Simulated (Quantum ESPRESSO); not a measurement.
CuO: single-point calculation (part 1 of 2)

CuO (Pm-3m, 2 atoms in the cell), computed with Kohn-Sham DFT of a periodic cell, PBE, SSSP 1.3 efficiency PBE, no spin polarisation (Quantum ESPRESSO 7.5).

The structure was built on a prototype by a generator; it need not be a known phase.

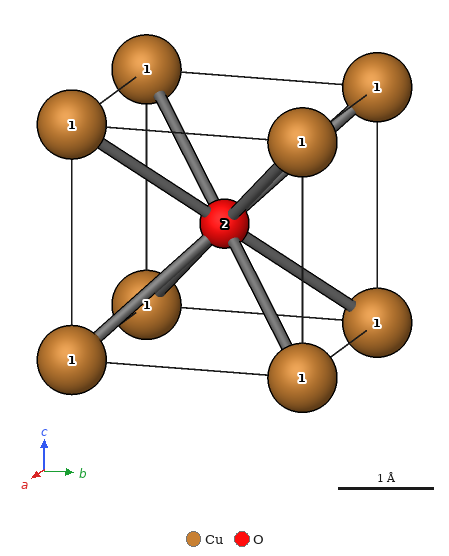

The input geometry (ball-and-stick view of the cell of the calculation, seen slightly off an axis; atoms are numbered from 1 in the order of the input). Near neighbours in the crystal (not all of them lie inside the picture): Cu has 8 O at 2.21 Å; O has 8 Cu at 2.21 Å.

## Input file
```
&CONTROL
  calculation = 'scf'
  prefix = 'pwscf'
  outdir = './tmp'
  pseudo_dir = './pseudo'
  tprnfor = .true.
  tstress = .true.
  disk_io = 'nowf'
/
&SYSTEM
  ibrav = 0
  nat = 2
  ntyp = 2
  ecutwfc = 55
  ecutrho = 440
  nbnd = 15
  occupations = 'smearing'
  smearing = 'fd'
  degauss = 0.00367493
/
&ELECTRONS
  conv_thr = 4d-10
  electron_maxstep = 120
  mixing_beta = 0.5
/
ATOMIC_SPECIES
Cu    63.5460 Cu.paw.z_11.ld1.psl.v1.0.0-low.upf
O     15.9990 O.pbe-n-kjpaw_psl.0.1.UPF
CELL_PARAMETERS angstrom
   2.5525506100    0.0000000000    0.0000000000
   0.0000000000    2.5525506100    0.0000000000
   0.0000000000    0.0000000000    2.5525506100
ATOMIC_POSITIONS crystal
Cu     0.0000000000    0.0000000000    0.0000000000
O      0.5000000000    0.5000000000    0.5000000000
K_POINTS automatic
10 10 10 0 0 0
```

Launched with:
```bash
OMP_NUM_THREADS=1 pw.x -in pw.in > pw.out
```

## What the program printed
```
This program is part of the open-source Quantum ESPRESSO suite
     for quantum simulation of materials; please cite
         "P. Giannozzi et al., J. Phys.:Condens. Matter 21 395502 (2009);
         "P. Giannozzi et al., J. Phys.:Condens. Matter 29 465901 (2017);
         "P. Giannozzi et al., J. Chem. Phys. 152 154105 (2020);
          URL
     in publications or presentations arising from this work. More details at

     file Cu.paw.z_11.ld1.psl.v1.0.0-low.upf: wavefunction(s)  4S 3D renormalized
     file O.pbe-n-kjpaw_psl.0.1.UPF: wavefunction(s)  2P renormalized
     Message from routine setup:
     using ibrav=0 with symmetry is DISCOURAGED, use correct ibrav instead

     G-vector sticks info
     --------------------
     sticks:   dense  smooth     PW     G-vecs:    dense   smooth      PW
     Sum         805     405    137                17461     6187    1213

     Using Slab Decomposition

     bravais-lattice index     =            0
     lattice parameter (alat)  =       4.8236  a.u.
     unit-cell volume          =     112.2328 (a.u.)^3
     number of atoms/cell      =            2
     number of atomic types    =            2
     number of electrons       =        17.00
     number of Kohn-Sham states=           15
     kinetic-energy cutoff     =      55.0000  Ry
     charge density cutoff     =     440.0000  Ry
     scf convergence threshold =      4.0E-10
     mixing beta               =       0.5000
     number of iterations used =            8  plain     mixing
     Exchange-correlation= SLA  PW   PBX  PBC
                           (   1   4   3   4   0   0   0)

     celldm(1)=   4.823622  celldm(2)=   0.000000  celldm(3)=   0.000000
     celldm(4)=   0.000000  celldm(5)=   0.000000  celldm(6)=   0.000000

     crystal axes: (cart. coord. in units of alat)
               a(1) = (   1.000000   0.000000   0.000000 )
               a(2) = (   0.000000   1.000000   0.000000 )
               a(3) = (   0.000000   0.000000   1.000000 )

     reciprocal axes: (cart. coord. in units 2 pi/alat)
               b(1) = (  1.000000  0.000000  0.000000 )
               b(2) = (  0.000000  1.000000  0.000000 )
               b(3) = (  0.000000  0.000000  1.000000 )

     PseudoPot. # 1 for Cu read from file:
     Cu.paw.z_11.ld1.psl.v1.0.0-low.upf
     Pseudo is Projector augmented-wave + core cor, Zval = 11.0
     Generated using &quot;atomic&quot; code by A. Dal Corso  v.6.3MaX
     Shape of augmentation charge: PSQ
     Using radial grid of 1199 points,  6 beta functions with:
                l(1) =   0
                l(2) =   0
                l(3) =   1
                l(4) =   1
                l(5) =   2
                l(6) =   2
     Q(r) pseudized with 0 coefficients

     PseudoPot. # 2 for O  read from file:
     O.pbe-n-kjpaw_psl.0.1.UPF
     Pseudo is Projector augmented-wave + core cor, Zval =  6.0
     Generated using "atomic" code by A. Dal Corso  v.5.0.99 svn rev. 10869
     Shape of augmentation charge: BESSEL
     Using radial grid of 1095 points,  4 beta functions with:
                l(1) =   0
                l(2) =   0
                l(3) =   1
                l(4) =   1
     Q(r) pseudized with 0 coefficients

     atomic species   valence    mass     pseudopotential
     Cu               11.00    63.54600     Cu( 1.00)
     O                 6.00    15.99900     O ( 1.00)

     48 Sym. Ops., with inversion, found

   Cartesian axes

     site n.     atom                  positions (alat units)
         1        Cu     tau(   1) = (   0.0000000   0.0000000   0.0000000  )
         2        O      tau(   2) = (   0.5000000   0.5000000   0.5000000  )

     number of k points=    56  Fermi-Dirac smearing, width (Ry)=  0.0037
                       cart. coord. in units 2pi/alat
        k(    1) = (   0.0000000   0.0000000   0.0000000), wk =   0.0020000
        k(    2) = (   0.0000000   0.0000000   0.1000000), wk =   0.0120000
        k(    3) = (   0.0000000   0.0000000   0.2000000), wk =   0.0120000
        k(    4) = (   0.0000000   0.0000000   0.3000000), wk =   0.0120000
        k(    5) = (   0.0000000   0.0000000   0.4000000), wk =   0.0120000
        k(    6) = (   0.0000000   0.0000000  -0.5000000), wk =   0.0060000
        k(    7) = (   0.0000000   0.1000000   0.1000000), wk =   0.0240000
        k(    8) = (   0.0000000   0.1000000   0.2000000), wk =   0.0480000
        k(    9) = (   0.0000000   0.1000000   0.3000000), wk =   0.0480000
        k(   10) = (   0.0000000   0.1000000   0.4000000), wk =   0.0480000
        k(   11) = (   0.0000000   0.1000000  -0.5000000), wk =   0.0240000
        k(   12) = (   0.0000000   0.2000000   0.2000000), wk =   0.0240000
        k(   13) = (   0.0000000   0.2000000   0.3000000), wk =   0.0480000
        k(   14) = (   0.0000000   0.2000000   0.4000000), wk =   0.0480000
        k(   15) = (   0.0000000   0.2000000  -0.5000000), wk =   0.0240000
        k(   16) = (   0.0000000   0.3000000   0.3000000), wk =   0.0240000
        k(   17) = (   0.0000000   0.3000000   0.4000000), wk =   0.0480000
        k(   18) = (   0.0000000   0.3000000  -0.5000000), wk =   0.0240000
        k(   19) = (   0.0000000   0.4000000   0.4000000), wk =   0.0240000
        k(   20) = (   0.0000000   0.4000000  -0.5000000), wk =   0.0240000
        k(   21) = (   0.0000000  -0.5000000  -0.5000000), wk =   0.0060000
        k(   22) = (   0.1000000   0.1000000   0.1000000), wk =   0.0160000
        k(   23) = (   0.1000000   0.1000000   0.2000000), wk =   0.0480000
        k(   24) = (   0.1000000   0.1000000   0.3000000), wk =   0.0480000
        k(   25) = (   0.1000000   0.1000000   0.4000000), wk =   0.0480000
        k(   26) = (   0.1000000   0.1000000  -0.5000000), wk =   0.0240000
        k(   27) = (   0.1000000   0.2000000   0.2000000), wk =   0.0480000
        k(   28) = (   0.1000000   0.2000000   0.3000000), wk =   0.0960000
        k(   29) = (   0.1000000   0.2000000   0.4000000), wk =   0.0960000
        k(   30) = (   0.1000000   0.2000000  -0.5000000), wk =   0.0480000
        k(   31) = (   0.1000000   0.3000000   0.3000000), wk =   0.0480000
        k(   32) = (   0.1000000   0.3000000   0.4000000), wk =   0.0960000
        k(   33) = (   0.1000000   0.3000000  -0.5000000), wk =   0.0480000
        k(   34) = (   0.1000000   0.4000000   0.4000000), wk =   0.0480000
        k(   35) = (   0.1000000   0.4000000  -0.5000000), wk =   0.0480000
        k(   36) = (   0.1000000  -0.5000000  -0.5000000), wk =   0.0120000
        k(   37) = (   0.2000000   0.2000000   0.2000000), wk =   0.0160000
        k(   38) = (   0.2000000   0.2000000   0.3000000), wk =   0.0480000
        k(   39) = (   0.2000000   0.2000000   0.4000000), wk =   0.0480000
        k(   40) = (   0.2000000   0.2000000  -0.5000000), wk =   0.0240000
        k(   41) = (   0.2000000   0.3000000   0.3000000), wk =   0.0480000
        k(   42) = (   0.2000000   0.3000000   0.4000000), wk =   0.0960000
        k(   43) = (   0.2000000   0.3000000  -0.5000000), wk =   0.0480000
        k(   44) = (   0.2000000   0.4000000   0.4000000), wk =   0.0480000
        k(   45) = (   0.2000000   0.4000000  -0.5000000), wk =   0.0480000
        k(   46) = (   0.2000000  -0.5000000  -0.5000000), wk =   0.0120000
        k(   47) = (   0.3000000   0.3000000   0.3000000), wk =   0.0160000
        k(   48) = (   0.3000000   0.3000000   0.4000000), wk =   0.0480000
        k(   49) = (   0.3000000   0.3000000  -0.5000000), wk =   0.0240000
        k(   50) = (   0.3000000   0.4000000   0.4000000), wk =   0.0480000
        k(   51) = (   0.3000000   0.4000000  -0.5000000), wk =   0.0480000
        k(   52) = (   0.3000000  -0.5000000  -0.5000000), wk =   0.0120000
        k(   53) = (   0.4000000   0.4000000   0.4000000), wk =   0.0160000
        k(   54) = (   0.4000000   0.4000000  -0.5000000), wk =   0.0240000
        k(   55) = (   0.4000000  -0.5000000  -0.5000000), wk =   0.0120000
        k(   56) = (  -0.5000000  -0.5000000  -0.5000000), wk =   0.0020000

     Dense  grid:    17461 G-vectors     FFT dimensions: (  36,  36,  36)

     Smooth grid:     6187 G-vectors     FFT dimensions: (  24,  24,  24)

     Initial potential from superposition of free atoms

     starting charge      16.9998, renormalised to      17.0000
     Starting wfcs are   13 randomized atomic wfcs +    2 random wfcs

     Self-consistent Calculation

     iteration #  1     ecut=    55.00 Ry     beta= 0.50
     Davidson diagonalization with overlap
     ethr =  1.00E-02,  avg # of iterations =  4.5

     total energy              =    -254.34806870 Ry
     estimated scf accuracy    <       0.50043117 Ry

     iteration #  2     ecut=    55.00 Ry     beta= 0.50
     Davidson diagonalization with overlap
     ethr =  2.94E-03,  avg # of iterations =  2.0

     total energy              =    -254.43900006 Ry
     estimated scf accuracy    <       1.30065477 Ry

     iteration #  3     ecut=    55.00 Ry     beta= 0.50
     Davidson diagonalization with overlap
     ethr =  2.94E-03,  avg # of iterations =  1.8

     total energy              =    -254.60229504 Ry
     estimated scf accuracy    <       0.00338441 Ry

     iteration #  4     ecut=    55.00 Ry     beta= 0.50
     Davidson diagonalization with overlap
     ethr =  1.99E-05,  avg # of iterations =  2.6

     total energy              =    -254.60301240 Ry
     estimated scf accuracy    <       0.00051714 Ry

     iteration #  5     ecut=    55.00 Ry     beta= 0.50
     Davidson diagonalization with overlap
     ethr =  3.04E-06,  avg # of iterations =  2.1

     total energy              =    -254.60304861 Ry
     estimated scf accuracy    <       0.00002801 Ry

     iteration #  6     ecut=    55.00 Ry     beta= 0.50
     Davidson diagonalization with overlap
     ethr =  1.65E-07,  avg # of iterations =  2.4

     total energy              =    -254.60305613 Ry
     estimated scf accuracy    <       0.00000190 Ry

     iteration #  7     ecut=    55.00 Ry     beta= 0.50
     Davidson diagonalization with overlap
     ethr =  1.12E-08,  avg # of iterations =  2.0

     total energy              =    -254.60305664 Ry
     estimated scf accuracy    <       0.00000011 Ry

     iteration #  8     ecut=    55.00 Ry     beta= 0.50
     Davidson diagonalization with overlap
     ethr =  6.25E-10,  avg # of iterations =  2.2

     total energy              =    -254.60305666 Ry
     estimated scf accuracy    <       0.00000002 Ry

     iteration #  9     ecut=    55.00 Ry     beta= 0.50
     Davidson diagonalization with overlap
     ethr =  9.16E-11,  avg # of iterations =  1.2

     total energy              =    -254.60305666 Ry
     estimated scf accuracy    <          6.6E-10 Ry

     iteration # 10     ecut=    55.00 Ry     beta= 0.50
     Davidson diagonalization with overlap
     ethr =  3.86E-12,  avg # of iterations =  2.3

     End of self-consistent calculation

          k = 0.0000 0.0000 0.0000 (   751 PWs)   bands (ev):

    -7.4249   9.0488   9.0488  10.6143  10.6143  10.6143  11.0111  11.0111
    11.0111  13.9613  28.8911  28.8911  33.6672  33.6672  33.6672

          k = 0.0000 0.0000 0.1000 (   759 PWs)   bands (ev):

    -7.3089   8.6700   9.0782  10.1803  10.1803  10.2515  11.0178  11.4882
    11.4882  14.7019  28.2391  28.9901  33.4750  33.4750  34.3883

          k = 0.0000 0.0000 0.2000 (   771 PWs)   bands (ev):

    -6.9857   7.2948   9.1559   9.6769   9.6769  10.3751  11.0354  12.1102
    12.1102  16.0076  26.6515  29.2866  32.9094  32.9094  36.3068

          k = 0.0000 0.0000 0.3000 (   787 PWs)   bands (ev):

    -6.5385   5.7413   9.2534   9.2820   9.2820  10.8701  11.0571  12.6646
    12.6646  17.3288  24.6533  29.7639  32.1249  32.1249  38.2520

          k = 0.0000 0.0000 0.4000 (   792 PWs)   bands (ev):

    -6.1245   4.5839   9.0315   9.0315   9.3337  11.0747  11.3408  13.0560
    13.0560  18.6672  22.6500  30.3201  31.4532  31.4532  36.3453

          k = 0.0000 0.0000-0.5000 (   804 PWs)   bands (ev):

    -5.9500   4.1514   8.9457   8.9457   9.3646  11.0814  11.5324  13.1986
    13.1986  19.6551  21.3894  30.6141  31.1920  31.1920  35.5957

          k = 0.0000 0.1000 0.1000 (   758 PWs)   bands (ev):

    -7.1956   8.6976   8.7274   9.6035  10.0106  10.7689  10.9608  11.2780
    11.7559  15.3567  28.1347  28.5959  33.0738  33.3502  35.2410

          k = 0.0000 0.1000 0.2000 (   771 PWs)   bands (ev):

    -6.8807   7.3571   8.8066   9.5593   9.6645  10.6712  10.9494  11.7001
    12.2252  16.5599  26.7181  28.6739  32.6086  32.9471  37.0366

          k = 0.0000 0.1000 0.3000 (   779 PWs)   bands (ev):

    -6.4462   5.8655   8.8506   9.3381   9.4838  10.9305  10.9781  12.2112
    12.6712  17.7927  24.6698  29.0409  31.9832  32.3265  38.6791

          k = 0.0000 0.1000 0.4000 (   780 PWs)   bands (ev):
```

The PBE single point behind this (2 atoms in its input) took 10 s of wall time on one thread of Arm Neoverse V2. The host was shared with other jobs, which can slow a run.
